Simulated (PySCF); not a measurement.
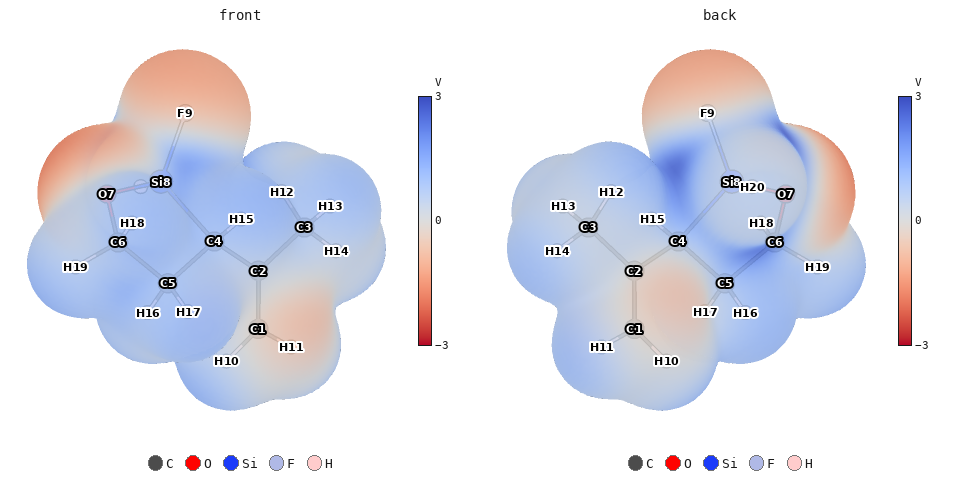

Figure 1: C6H11FOSi. The molecular electrostatic potential painted on the density surface at 0.004 e/bohr³, seen from the front and from behind; red is negative and blue positive.

Geometry: GFN2-xTB.

Level of theory: PBE0/pcSseg-1, SCF density, gas phase, non-relativistic (PySCF).

```xyz
20

C    -1.7279   -1.4985   -0.1741
C    -1.3317   -0.2441   -0.0250
C    -2.2715    0.8235    0.4527
C     0.0528    0.2553   -0.2975
C     1.0552   -0.7638   -0.8502
C     2.4475   -0.1561   -0.6710
O     2.5010    0.5357    0.5632
Si    1.0543    0.9209    1.1879
F     0.9646    2.5206    1.3624
H    -1.0825   -2.2832   -0.5254
H    -2.7392   -1.7923    0.0506
H    -1.9048    1.2594    1.3818
H    -2.3381    1.6252   -0.2818
H    -3.2669    0.4219    0.6207
H    -0.0352    1.0801   -1.0181
H     1.0025   -1.6763   -0.2554
H     0.8692   -1.0127   -1.8950
H     2.6671    0.5596   -1.4702
H     3.2292   -0.9198   -0.6598
H     0.8490    0.3554    2.5010
```

### Where is the surface potential most negative and most positive?

The most negative region (about −1.6 V) lies over O7, the most positive (about +2.2 V) over Si8. O7 is a likely acceptor of a hydrogen bond.

### How polar is the molecule by this calculation?

Its dipole moment is 2.24 D.

The PBE0/pcSseg-1 NMR shielding run behind this (20 atoms in its input) took 82 s of wall time on one thread of Arm Neoverse V1, with a peak memory of 1 GiB. The host was shared, so the time is rough.
